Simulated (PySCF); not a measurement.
C6H6O···CO2 (SMILES Oc1ccccc1.O=C=O)

```xyz
16

O    -2.3571    0.0021    0.0006
C    -0.9960    0.0242   -0.0005
C    -0.2767    1.2130   -0.0006
C     1.1066    1.1847    0.0004
C     1.7802   -0.0238    0.0002
C     1.0619   -1.2089   -0.0001
C    -0.3189   -1.1914   -0.0001
H    -2.6992    0.9041   -0.0025
H    -0.8033    2.1590   -0.0021
H     1.6579    2.1135    0.0009
H     2.8594   -0.0431    0.0001
H     1.5815   -2.1556   -0.0007
H    -0.8936   -2.1040   -0.0006
O    -1.1436    0.0000    3.6000
C     0.0000   -0.0001    3.6000
O     1.1436    0.0000    3.6000
```

Geometry: GFN2-xTB parts, rigid stack.

The calculation used B97-D3(BJ)/def2-SVP, SCF density, gas phase (PySCF 2.14.0).

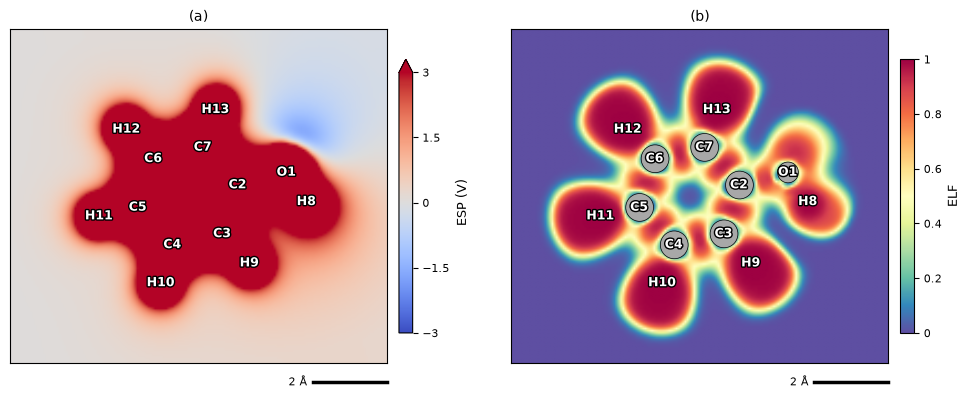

Figure 1. (a) electrostatic potential; (b) ELF on the plane of atoms C4, C3 and H9. Grey discs cover the atomic cores in the ELF map.

> Interpret the plot.

Atoms in the plane: O, C and H. C–C (1.38 Å): the ELF peaks at about 0.95 between the atoms: localised, covalent bonding. O–H (0.96 Å): the ELF climbs to about 1 towards the hydrogen, as it does in any bond to H (an ordinary covalent bond to hydrogen). C–H (1.08 Å): the ELF climbs to about 1 towards the hydrogen; a covalent bond by its length. The ELF also peaks beside O1, away from the bonds: lone-pair regions. Outside the dense part of the complex the potential is most negative (−1.6 V) near O1.

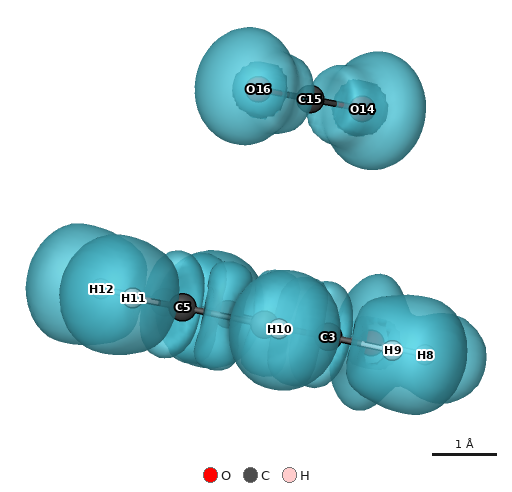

Figure 2. Isosurface of the ELF at 0.75 (cyan), seen at a tilt. Only the valence region is drawn (cores and ρ < 0.01 e/Å³ removed).

> Identify the bonds, lone pairs and shells in this picture.

The ELF exceeds this value in six regions between bonded C–C atoms (shared pairs), five regions around hydrogen nuclei, two regions on O in which the atom's valence shell and bonds are merged and one joined region spread over several atoms (H, O), in which their bonds and any lone pairs are merged. Along the contacts the grid gives the following. C2···C15 (3.74 Å): the ELF dips to about 0 between them; a weak contact between the two molecules. C–O (1.14 Å): the ELF peaks at about 0.85 between the atoms: a short, multiple covalent bond.

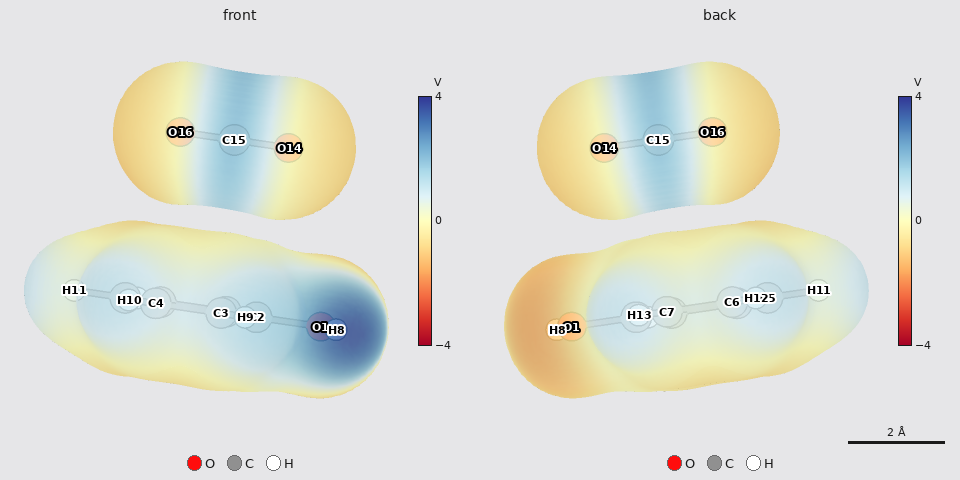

Figure 3. The electrostatic potential painted on the density surface at 0.004 e/bohr³, seen from the front and from behind; the colour scale runs from red (negative) to blue (positive).

> Describe the electrostatic potential map.

The most negative region (about −1.4 V, or −32 kcal/mol for a unit charge) lies over O1, the most positive (about +3.3 V, or +76 kcal/mol for a unit charge) over H8. O1 is a likely acceptor of a hydrogen bond.

> How polar is the complex by this calculation?

Its dipole moment is 1.32 D.

The PySCF run behind this (16 atoms in its input) needed 87 s (wall time) on one thread of Arm Neoverse N1, with a peak memory of 0.59 GiB. The host was shared, so the time is rough.
